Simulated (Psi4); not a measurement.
Single-point calculation of C3H7N

System: C3H7N.
Method: CCSD(T)/STO-3G, RHF (Psi4 1.11).

The geometry comes from this level: PBE0-D4/def2-TZVP.

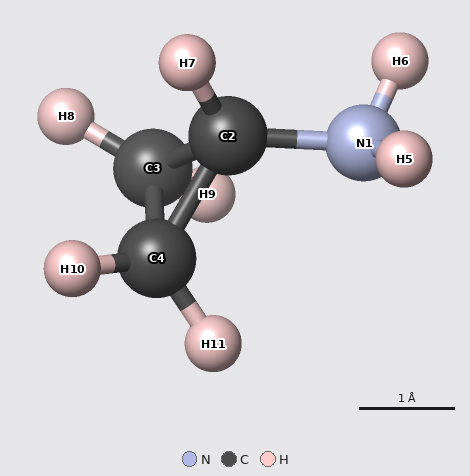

*The input geometry (ball-and-stick view, seen at a tilt; atoms are numbered from 1 in the order of the input).*

Bond lengths as drawn: C–C 1.50 Å, C–H 1.08 to 1.09 Å, C–N 1.43 Å and H–N 1.01 Å.

### Results in brief

- outcome: converged
- total energy: −170.236070 hartree
- SCF energy: −169.977139 hartree
- MP2 energy: −170.174212 hartree
- CCSD energy: −170.234096 hartree
- correlation energy: −0.258931 hartree
- (T) correction: −0.001974 hartree
- basis functions: 27
- T1 diagnostic: 0.003
- HOMO of the SCF reference: −8.66 eV
- LUMO of the SCF reference: 13.38 eV
- hardware: 1 thread of Intel Xeon @ 2.70GHz, 189 GiB of memory available, shared host
- wall time: 3.6 s
- peak memory: 0.19 GiB

### Input file (c3h7n.py)
```python
import psi4

psi4.set_memory(1600000000)
psi4.set_num_threads(1)
psi4.core.set_output_file('run.log', False)

molecule = psi4.geometry("""
N     -2.15676332     1.74346132    -0.83017558
C      0.30948045     0.92551227    -0.07118598
C      0.43539290    -1.20146897     1.78492191
C      1.12472719    -1.64071691    -0.92844134
H     -2.10976583     2.55317117    -2.56288436
H     -2.86136661     3.03223564     0.39568975
H      1.80438609     2.33555031     0.08033226
H      1.92912691    -1.18544410     3.18299799
H     -1.35619975    -1.95305085     2.42536899
H      3.09416197    -1.92782300    -1.40281929
H     -0.21318000    -2.68138909    -2.07380435
units au
symmetry c1
""")

psi4.set_options(dict(reference='rhf', puream=True, scf_type='pk', num_frozen_docc=4))

E = psi4.energy('ccsd(t)/STO-3G', molecule=molecule)
print('E =', round(E, 9))
```

Launch command:
```bash
python c3h7n.py
```

### The program's output
```
=> Loading Basis Set <=

    Name: STO-3G
    Role: ORBITAL
    Keyword: BASIS

         ---------------------------------------------------------
                                   SCF
                              RHF Reference
                        1 Threads,   1525 MiB Core
         ---------------------------------------------------------

  ==> Geometry <==

    Molecular point group: c1
    Full point group: C1

    Geometry (in Bohr), charge = 0, multiplicity = 1:

       Center              X                  Y                   Z               Mass
    ------------   -----------------  -----------------  -----------------  -----------------
         N           -2.025726132954     1.715623952193    -0.792385112127    14.003074004430
         C            0.440517637046     0.897674902193    -0.033395512127    12.000000000000
         C            0.566430087046    -1.229306337807     1.822712377873    12.000000000000
         C            1.255764377046    -1.668554277807    -0.890650872127    12.000000000000
         H           -1.978728642954     2.525333802193    -2.525093892127     1.007825032230
         H           -2.730329422954     3.004398272193     0.433480217873     1.007825032230
         H            1.935423277046     2.307712942193     0.118122727873     1.007825032230
         H            2.060164097046    -1.213281467807     3.220788457873     1.007825032230
         H           -1.225162562954    -1.980888217807     2.463159457873     1.007825032230
         H            3.225199157046    -1.955660367807    -1.365028822127     1.007825032230
         H           -0.082142812954    -2.709226457807    -2.036013882127     1.007825032230

  Running in c1 symmetry.

  Rotational constants: A =      0.55177  B =      0.22644  C =      0.19538 [cm^-1]
  Rotational constants: A =  16541.63589  B =   6788.37747  C =   5857.41313 [MHz]
  Nuclear repulsion =  125.756685795976182

  Charge       = 0
  Multiplicity = 1
  Electrons    = 32
  Nalpha       = 16
  Nbeta        = 16

  ==> Algorithm <==

  SCF Algorithm Type is PK.
  DIIS enabled.
  MOM disabled.
  Fractional occupation disabled.
  Guess Type is SAD.
  Energy threshold   = 1.00e-08
  Density threshold  = 1.00e-08
  Integral threshold = 1.00e-12

  ==> Primary Basis <==

  Basis Set: STO-3G
    Blend: STO-3G
    Number of shells: 19
    Number of basis functions: 27
    Number of Cartesian functions: 27
    Spherical Harmonics?: true
    Max angular momentum: 1

  ==> Integral Setup <==

  Using in-core PK algorithm.
   Calculation information:
      Number of atoms:                  11
      Number of AO shells:              19
      Number of primitives:             57
      Number of atomic orbitals:        27
      Number of basis functions:        27

      Integral cutoff                 1.00e-12
      Number of threads:                 1

  Performing in-core PK
  Using 143262 doubles for integral storage.
  We computed 17756 shell quartets total.
  Whereas there are 18145 unique shell quartets.

  ==> DiskJK: Disk-Based J/K Matrices <==

    J tasked:                  Yes
    K tasked:                  Yes
    wK tasked:                  No
    Memory [MiB]:             1144
    Schwarz Cutoff:          1E-12

  Minimum eigenvalue in the overlap matrix is 2.2021792017E-01.
  Reciprocal condition number of the overlap matrix is 8.3233689065E-02.
    Using symmetric orthogonalization.

  ==> Pre-Iterations <==

  SCF Guess: Superposition of Atomic Densities via on-the-fly atomic UHF (no occupation information).

   -------------------------
    Irrep   Nso     Nmo
   -------------------------
     A         27      27
   -------------------------
    Total      27      27
   -------------------------

  ==> Iterations <==

                        Total Energy        Delta E     RMS |[F,P]|

   @RHF iter SAD:  -166.93162579003899   -1.66932e+02   0.00000e+00
   @RHF iter   1:  -169.94944429859709   -3.01782e+00   7.24300e-03 ADIIS/DIIS
   @RHF iter   2:  -169.97559792595862   -2.61536e-02   1.73392e-03 ADIIS/DIIS
   @RHF iter   3:  -169.97703073293101   -1.43281e-03   3.91452e-04 ADIIS/DIIS
   @RHF iter   4:  -169.97713816855546   -1.07436e-04   4.32760e-05 DIIS
   @RHF iter   5:  -169.97713920435004   -1.03579e-06   9.58842e-06 DIIS
   @RHF iter   6:  -169.97713928638404   -8.20340e-08   1.33483e-06 DIIS
   @RHF iter   7:  -169.97713928793038   -1.54634e-09   1.89857e-07 DIIS
   @RHF iter   8:  -169.97713928796486   -3.44755e-11   4.35764e-08 DIIS
   @RHF iter   9:  -169.97713928796659   -1.73372e-12   7.50342e-09 DIIS
  Energy and wave function converged.

  ==> Post-Iterations <==

    Orbital Energies [Eh]
    ---------------------

    Doubly Occupied:

       1A    -15.309786     2A    -11.068423     3A    -11.032857
       4A    -11.032832     5A     -1.152583     6A     -1.042012
       7A     -0.783339     8A     -0.750927     9A     -0.646769
      10A     -0.593244    11A     -0.579481    12A     -0.504290
      13A     -0.476657    14A     -0.397106    15A     -0.370868
      16A     -0.318116

    Virtual:

      17A      0.491769    18A      0.563307    19A      0.662516
      20A      0.672103    21A      0.701650    22A      0.721301
      23A      0.757684    24A      0.786832    25A      0.800405
      26A      0.863387    27A      0.876693

    Final Occupation by Irrep:
              A
    DOCC [    16 ]
    NA   [    16 ]
    NB   [    16 ]

  @RHF Final Energy:  -169.97713928796659

   => Energetics <=

    Nuclear Repulsion Energy =            125.7566857959761819
    One-Electron Energy =                -479.3490668415084883
    Two-Electron Energy =                 183.6152417575657125
    Total Energy =                       -169.9771392879665939

Computation Completed

Properties will be evaluated at   0.000000,   0.000000,   0.000000 [a0]

Properties computed using the SCF density matrix

 Multipole Moments:

 ------------------------------------------------------------------------------------
     Multipole            Electronic (a.u.)      Nuclear  (a.u.)        Total (a.u.)
 ------------------------------------------------------------------------------------

 L = 1.  Multiply by 2.5417464519 to convert [e a0] to [Debye]
 Dipole X            :         -0.3338004            0.6006128            0.2668123
 Dipole Y            :          0.4700412           -0.0133581            0.4566831
 Dipole Z            :         -0.1608816            0.1547144           -0.0061672
 Magnitude           :                                                    0.5289483

 ------------------------------------------------------------------------------------

	total time  =          1 seconds =       0.02 minutes
 MINTS: Wrapper to libmints.

   Calculation information:
      Number of threads:                 1
      Number of atoms:                  11
      Number of AO shells:              19
      Number of SO shells:              19
      Number of primitives:             57
      Number of atomic orbitals:        27
      Number of basis functions:        27

      Number of irreps:                  1
      Integral cutoff                 1.00e-12
      Number of functions per irrep: [  27 ]

 OEINTS: Overlap, kinetic, potential, dipole, and quadrupole integrals
         stored in file 35.

      Computing two-electron integrals...done
      Computed 70515 non-zero two-electron integrals.
        Stored in file 33.

	Wfn Parameters:
	--------------------
	Wavefunction         = CCSD_T
	Number of irreps     = 1
	Number of MOs        = 27
	Number of active MOs = 23
	AO-Basis             = NONE
	Semicanonical        = false
	Reference            = RHF
	Print Level          = 1

	IRREP	# MOs	# FZDC	# DOCC	# SOCC	# VIRT	# FZVR
	-----	-----	------	------	------	------	------
	 A	   27	    4	    12	    0	    11	    0
	Transforming integrals...
	IWL integrals will be deleted.
	(OO|OO)...
	Presorting SO-basis two-electron integrals.
	Sorting File: SO Ints (nn|nn) nbuckets = 1
	Constructing frozen core operators
	Starting first half-transformation.
	Sorting half-transformed integrals.
	First half integral transformation complete.
	Starting second half-transformation.
	Two-electron integral transformation complete.
	(OO|OV)...
	Starting second half-transformation.
	Two-electron integral transformation complete.
	(OO|VV)...
	Starting second half-transformation.
	Two-electron integral transformation complete.
	(OV|OO)...
	Starting first half-transformation.
	Sorting half-transformed integrals.
	First half integral transformation complete.
	Starting second half-transformation.
	Two-electron integral transformation complete.
	(OV|OV)...
	Starting second half-transformation.
	Two-electron integral transformation complete.
	(OV|VV)...
	Starting second half-transformation.
	Two-electron integral transformation complete.
	(VV|OO)...
	Starting first half-transformation.
	Sorting half-transformed integrals.
	First half integral transformation complete.
	Starting second half-transformation.
	Two-electron integral transformation complete.
	(VV|OV)...
	Starting second half-transformation.
	Two-electron integral transformation complete.
	(VV|VV)...
	Starting second half-transformation.
	Two-electron integral transformation complete.
	Frozen core energy     =   -194.92744567470370

	Size of irrep 0 of <ab|cd> integrals:      0.015 (MW) /      0.117 (MB)
	Total:                                     0.015 (MW) /      0.117 (MB)

	Size of irrep 0 of <ia|bc> integrals:      0.016 (MW) /      0.128 (MB)
	Total:                                     0.016 (MW) /      0.128 (MB)

	Size of irrep 0 of tijab amplitudes:       0.017 (MW) /      0.139 (MB)
	Total:                                     0.017 (MW) /      0.139 (MB)

	Nuclear Rep. energy          =    125.75668579597618
	SCF energy                   =   -169.97713928796659
	One-electron energy          =   -186.38197409771277
	Two-electron energy          =     85.57559468847310
	Reference energy             =   -169.97713928796719

	total time  =          1 seconds =       0.02 minutes
            **************************
            *                        *
            *        CCENERGY        *
            *                        *
            **************************

    Nuclear Rep. energy (wfn)     =  125.756685795976182
    SCF energy          (wfn)     = -169.977139287966594
    Reference energy    (file100) = -169.977139287967191

    Input parameters:
    -----------------
    Wave function   =     CCSD_T
    Reference wfn   =     RHF
    Brueckner       =     No
    Memory (Mbytes) =     1600.0
    Maxiter         =     50
    R_Convergence   =     1.0e-07
    E_Convergence   =     1.0e-06
    Restart         =     Yes
    DIIS            =     Yes
    AO Basis        =     NONE
    ABCD            =     NEW
    Cache Level     =     2
    Cache Type      =     LOW
    Print Level     =     1
    Num. of threads =     1
    # Amps to Print =     10
    Print MP2 Amps? =     No
    Analyze T2 Amps =     No
    Print Pair Ener =     No
    Local CC        =     No
    SCS-MP2         =     False
    SCSN-MP2        =     False
    SCS-CCSD        =     False

MP2 correlation energy -0.1970724231655396
                Solving CC Amplitude Equations
                ------------------------------
  Iter             Energy              RMS        T1Diag      D1Diag    New D1Diag    D2Diag
  ----     ---------------------    ---------   ----------  ----------  ----------   --------
     0        -0.197072423165540    0.000e+00    0.000000    0.000000    0.000000    0.110575
     1        -0.237923434783205    6.945e-02    0.002217    0.008644    0.008644    0.135725
     2        -0.255802930100319    2.496e-02    0.002981    0.012485    0.012485    0.149191
     3        -0.256805519400787    4.134e-03    0.003182    0.013651    0.013651    0.151260
     4        -0.256962199652953    1.309e-03    0.003222    0.013923    0.013923    0.151912
     5        -0.256958169646983    3.383e-04    0.003242    0.014029    0.014029    0.152019
     6        -0.256955980012377    6.823e-05    0.003246    0.014050    0.014050    0.152020
     7        -0.256956330265102    2.793e-05    0.003248    0.014062    0.014062    0.152018
     8        -0.256956462533991    7.828e-06    0.003249    0.014065    0.014065    0.152016
     9        -0.256956338621938    2.138e-06    0.003249    0.014066    0.014066    0.152016
    10        -0.256956299742435    6.661e-07    0.003249    0.014066    0.014066    0.152016
    11        -0.256956303112617    1.640e-07    0.003249    0.014066    0.014066    0.152016
    12        -0.256956312396687    5.035e-08    0.003249    0.014066    0.014066    0.152016

    Iterations converged.

    Largest TIA Amplitudes:
             11   2         0.0086711742
             11   7         0.0074082594
              9   7         0.0046993780
              4   1        -0.0034177502
             11  10        -0.0031360345
             11   1         0.0027531783
             10   8        -0.0024917152
             11   3        -0.0024038558
              6   3        -0.0024016024
              9   2         0.0023768012

    Largest TIjAb Amplitudes:
     10  10   0   0        -0.0650338832
      9   9   0   0        -0.0529698777
      8   8   9   9        -0.0336399236
      5   5   6   6        -0.0328426830
      9  11   0   0         0.0289446418
     11   9   0   0         0.0289446418
     10  10   0   8         0.0288140040
     10  10   8   0         0.0288140040
      9  10   0   7         0.0250378823
     10   9   7   0         0.0250378823

    SCF energy       (wfn)                    = -169.977139287966594
    Reference energy (file100)                = -169.977139287967191

    Opposite-spin MP2 correlation energy      =   -0.172815668069308
    Same-spin MP2 correlation energy          =   -0.024256755096232
    Singles MP2 correlation energy            =   -0.000000000000000
    MP2 correlation energy                    =   -0.197072423165540
      * MP2 total energy                      = -170.174211711132727

    Opposite-spin CCSD correlation energy     =   -0.236088332543372
    Same-spin CCSD correlation energy         =   -0.020867979853315
    Singles CCSD correlation energy           =    0.000000000000000
    CCSD correlation energy                   =   -0.256956312396687
      * CCSD total energy                     = -170.234095600363872

            **************************
            *                        *
            *        CCTRIPLES       *
            *                        *
            **************************

    Wave function   =    CCSD_T
    Reference wfn   =      RHF

    Nuclear Rep. energy (wfn)                =  125.756685795976182
    SCF energy          (wfn)                = -169.977139287966594
    Reference energy    (file100)            = -169.977139287967191
    CCSD energy         (file100)            =   -0.256956312396687
    Total CCSD energy   (file100)            = -170.234095600363872

    Number of ijk index combinations:              364
    Approx. words needed per explicit thread:            5324
    Number of threads for explicit ijk threading:    1

    MKL num_threads set to 1 for explicit threading.

    (T) energy                                =   -0.001974245008735
      * CCSD(T) total energy                  = -170.236069845372612
```

### Standard output
```
E = -170.236069845
```

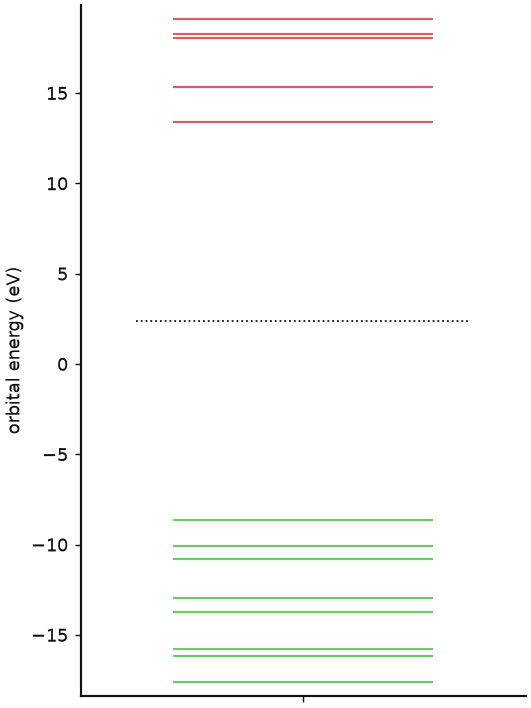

*Orbital energies near the frontier (SCF reference); the dotted line parts filled from empty levels, and levels within 0.02 eV of each other stand side by side.*

Highest filled −8.66 eV, lowest empty 13.38 eV, 22.04 eV apart.
